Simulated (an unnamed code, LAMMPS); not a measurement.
# A frame of liquid 52SiO2-48Li2O (mol %) from 3300 K, run at 300 K (69 atoms): a short ab initio trajectory, part 2 of 3

Wanted: a short trajectory of a frame of liquid 52SiO2-48Li2O (mol %) from 3300 K, run at 300 K (69 atoms) with its pair distributions.

unnamed code; Kohn-Sham DFT, PBE, PAW (set soft_2), plane waves.

The cell: 12 Si, 22 Li and 35 O. The network of bonds at the start is that of the classical potential that made the cell. The cell was made at 3300 K but the dynamics is set to 300 K: the trajectory isn't one at 3300 K. Only the Γ point is sampled, in a cell whose shortest periodic width is 9 Å.

So far: Set-up; How the cell was made; Dynamics started at 300 K.

## Step 3: Dynamics started at 300 K (continued)

The trajectory, sampled:

```csv
time (fs),T (K),potential (meV/atom),conserved (meV/atom)
0.0,300,0.0,0.00
43.0,2490,-279.7,-0.62
87.0,2247,-248.8,-0.69
130.0,1875,-201.2,-0.54
174.0,2110,-231.2,-0.56
217.0,2026,-220.7,-0.77
260.0,2396,-267.6,-0.67
304.0,2172,-239.1,-0.58
347.0,2311,-256.8,-0.64
391.0,2262,-250.5,-0.64
434.0,2196,-242.1,-0.61
477.0,2140,-235.0,-0.65
521.0,2210,-244.0,-0.63
564.0,2175,-239.5,-0.61
608.0,2114,-231.7,-0.65
651.0,2253,-249.4,-0.60
```

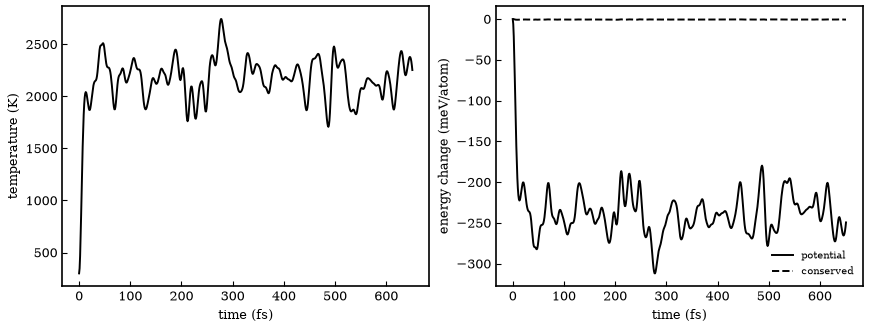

Temperature and energies against time.

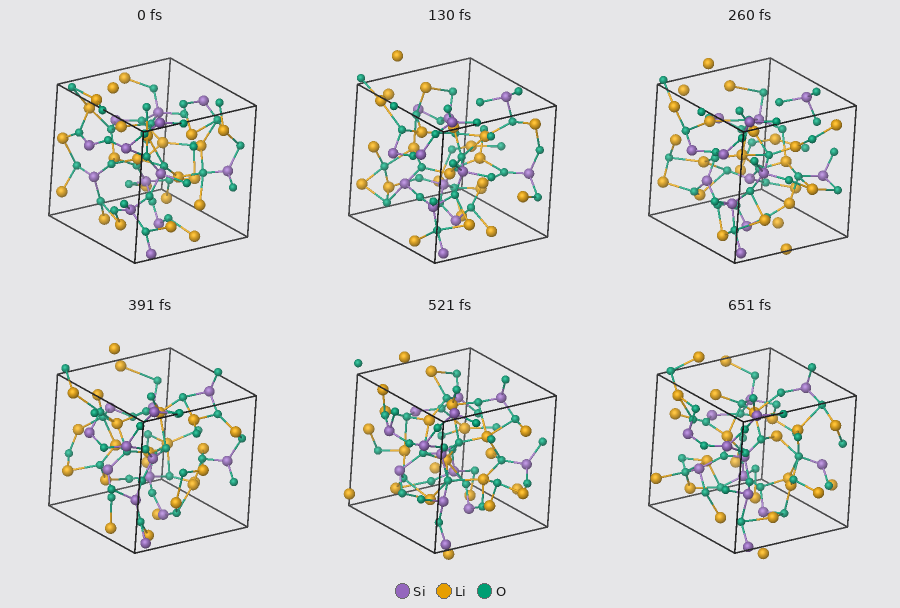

6 frames of the run. Bonds to atoms that aren't drawn are left out.

Mean square displacement from the first frame to the last: Si 0.70 Å², Li 3.1 Å², O 1.0 Å².

Mean square displacement against time lag:

```csv
time lag (fs),Li (Å²),O (Å²),Si (Å²)
1,7.5e-4,3.3e-4,2.0e-4
41,0.688,0.248,0.126
68,1.07,0.389,0.199
109,1.39,0.539,0.291
149,1.56,0.621,0.340
177,1.66,0.656,0.365
217,1.76,0.724,0.424
258,1.81,0.793,0.506
285,1.84,0.851,0.550
326,1.97,0.959,0.627
```

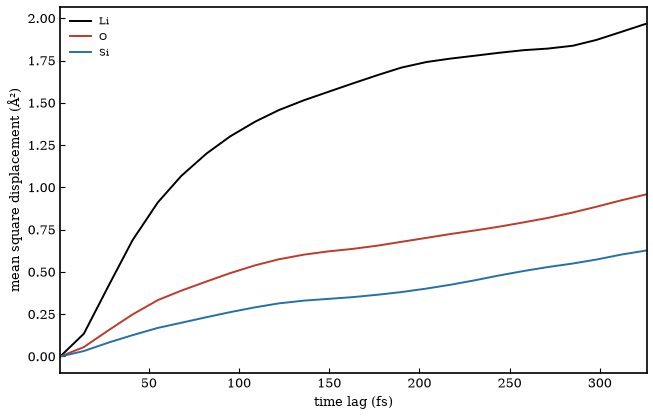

Mean square displacement against time lag.

Over the second half of 651 fs the temperature averages 2167 K with swings of 165 K r.m.s. The conserved energy stays within 0.87 meV/atom, peak to peak. From first frame to last Li has the largest mean square displacement, 3.1 Å² at the end; the farthest move is 2.97 Å. The mean temperature of 2167 K lies well off the 300 K of the input: without a thermostat, the energy that the start releases heats the cell. The count of bonds goes from 126 in the first frame to 132 in the last, by one set of cutoffs: 44 pairs passed out of them and 50 came within. The run spans 0.65 ps, too short for its means to be equilibrium values.

## Step 4: Local order late in the run

The g(r) is a mean over the second half; what follows it is taken at the last frame.

Density 2.33 g/cm³, 10.84 Å³ an atom.

Mean of 14 frames. Pair distribution functions g(r), in bins of 0.2 Å:

```csv
r (Å),total,O-O,O-Li,O-Si,Li-Li,Li-Si,Si-Si
1.40,0.06,0.00,0.05,0.26,0.00,0.00,0.00
1.60,1.59,0.00,0.74,7.70,0.00,0.00,0.00
1.80,1.34,0.00,2.08,3.75,0.03,0.00,0.00
2.00,0.81,0.01,2.10,0.50,0.37,0.04,0.00
2.20,0.64,0.18,1.42,0.20,0.68,0.26,0.00
2.40,0.80,1.07,0.97,0.08,1.00,0.88,0.00
2.60,1.11,2.06,0.80,0.09,1.42,1.37,0.21
2.80,1.21,2.20,0.72,0.24,1.29,1.89,1.15
3.00,1.06,1.32,0.75,0.38,1.38,1.75,2.35
3.20,1.02,1.09,0.74,0.72,1.13,1.92,1.74
3.40,0.96,0.89,0.84,0.85,0.99,1.60,1.04
3.60,0.93,0.84,0.96,0.97,0.97,1.09,0.36
3.80,0.99,0.87,1.08,1.29,0.85,0.86,0.49
4.00,1.05,0.74,1.22,1.56,0.81,0.79,0.55
4.20,1.02,0.70,1.26,1.44,0.79,0.67,0.80
4.40,1.03,0.81,1.19,1.33,0.87,0.74,1.06
```

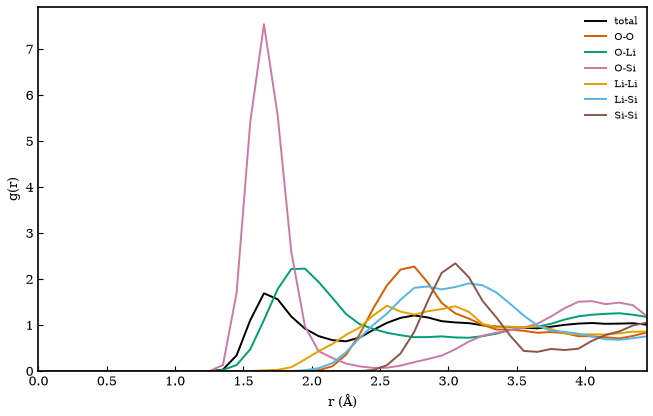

Pair distribution functions, lightly smoothed.

Bonds by pair of elements; cutoffs follow the first minimum of g(r), held within bounds set by covalent radii, and pairs that aren't listed don't count as bonded:

```csv
pair A-B,cutoff (Å),bonds,mean length (Å),spread (Å),shortest (Å),B about A,A about B
O-Li,2.58,83,2.07,0.237,1.57,2.37,3.77
O-Si,2.16,49,1.72,0.129,1.54,1.4,4.08
```

How many atoms have how many bonded neighbours:

```csv
element,mean,2,3,4,5
Li,3.77,1,5,14,2
O,3.77,2,10,17,6
Si,4.08,0,0,11,1
```

Bond angles, per cent of each kind in bins of 5°:

```csv
angle (°),O-Li-O,Li-O-Si,Li-O-Li,O-Si-O,Si-O-Si
55–60,1.7,0.0,1.3,0.0,0.0
60–65,0.0,0.0,9.1,0.0,0.0
65–70,3.3,0.0,5.2,0.0,0.0
70–75,4.2,4.9,2.6,0.0,0.0
75–80,8.3,8.7,7.8,0.0,0.0
80–85,6.7,6.8,7.8,5.3,0.0
85–90,5.8,8.7,9.1,4.0,0.0
90–95,7.5,4.9,7.8,11.8,0.0
95–100,7.5,5.8,7.8,7.9,0.0
100–105,6.7,8.7,5.2,14.5,0.0
105–110,2.5,6.8,9.1,11.8,14.3
110–115,7.5,7.8,5.2,15.8,7.1
115–120,10.0,2.9,3.9,11.8,14.3
120–125,5.8,4.9,1.3,5.3,21.4
125–130,5.8,4.9,2.6,6.6,7.1
130–135,1.7,5.8,2.6,1.3,0.0
135–140,3.3,2.9,2.6,2.6,7.1
140–145,3.3,3.9,2.6,0.0,0.0
145–150,2.5,1.9,0.0,0.0,14.3
150–155,3.3,5.8,2.6,0.0,0.0
155–160,1.7,1.0,2.6,0.0,7.1
160–165,0.0,1.0,0.0,0.0,7.1
165–170,0.0,1.0,1.3,1.3,0.0
170–175,0.0,1.0,0.0,0.0,0.0
175–180,0.8,0.0,0.0,0.0,0.0
```

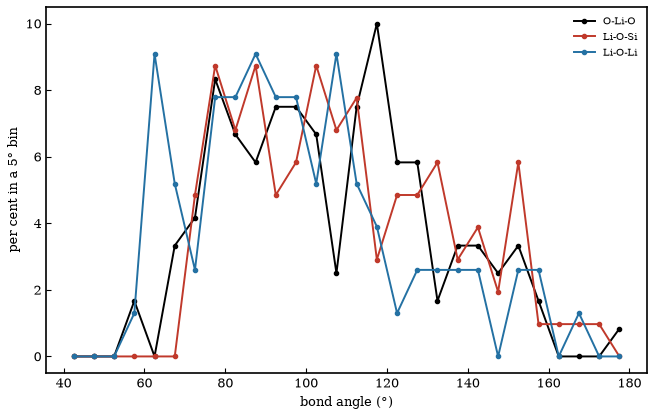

Distributions of the most common bond angles.

Bond angles (no mean is given where the spread exceeds 20°):

```csv
angle,count,mean (°),spread (°)
O-Li-O,120,-,-
Li-O-Si,103,-,-
Li-O-Li,77,-,-
O-Si-O,76,108,14.9
Si-O-Si,14,129,17.7
```

Oxygen atoms by the number of network formers (Si, P, Ge, B, Al, As, Ga) bound to them:

```csv
network formers bound to O,O atoms,per cent
0,0,0
1,21,60
2,14,40
```

Network units: each former by its oxygen neighbours and how many of them bridge to another former:

```csv
former,O neighbours,bridging O,atoms
Si,4,1,2
Si,4,2,6
Si,4,3,2
Si,4,4,1
Si,5,4,1
```

Bond length by coordination (bonds to H left out):

```csv
element,coordination,atoms,mean bond length (Å)
Li,2,1,1.85
Li,3,5,2.00
Li,4,14,2.09
Li,5,2,2.12
O,2,2,1.71
O,3,10,1.86
O,4,17,1.95
O,5,6,2.03
Si,4,11,1.71
Si,5,1,1.75
```

Rings of the network by King's shortest-path rule, up to 12 atoms, one path for each pair of neighbours; H, halogens, alkali and alkaline-earth atoms are left out, and the last column divides by all other atoms, bonded or not:

```csv
ring size (atoms),rings,per network atom
8,2,0.043
12,1,0.021
```

For some of the pairs, g(r) has its first main peak near 2.8 Å (O-O), 1.9 Å (O-Li), 1.6 Å (O-Si) and 3.1 Å (Si-Si). Counting bonds as in the table, 64 % of Li atoms have 4, 49 % of O atoms have 4 and 92 % of Si atoms have 4 bonded neighbours. 40 % of the oxygens bridge two formers (Si) and 60 % are non-bridging. The commonest Si unit has 4 oxygens, 2 of them shared with other formers (6 of 12 atoms). Rings of 8 atoms are the most common (67 % of those counted); sizes run from 8 to 12, where the search stops.

Measured cost: 14 min on 4 threads of Intel Xeon 6975P-C (Granite Rapids), shared host (unnamed code, dynamics of 651 steps, PBE, Li22Si12O35, 69 atoms, k-mesh 1×1×1, cutoff 420 eV).

[end of part 2 of 3]

[Logs are printed without paths, hosts, clocks, repeated set-up lines and the standing remarks that a program may print on its own settings, such as how far it seeks lower states.]

[Hosts, paths, dates, database ids (printed as entryN), source tags and the programs' standing remarks are cut or masked in the printed files.]
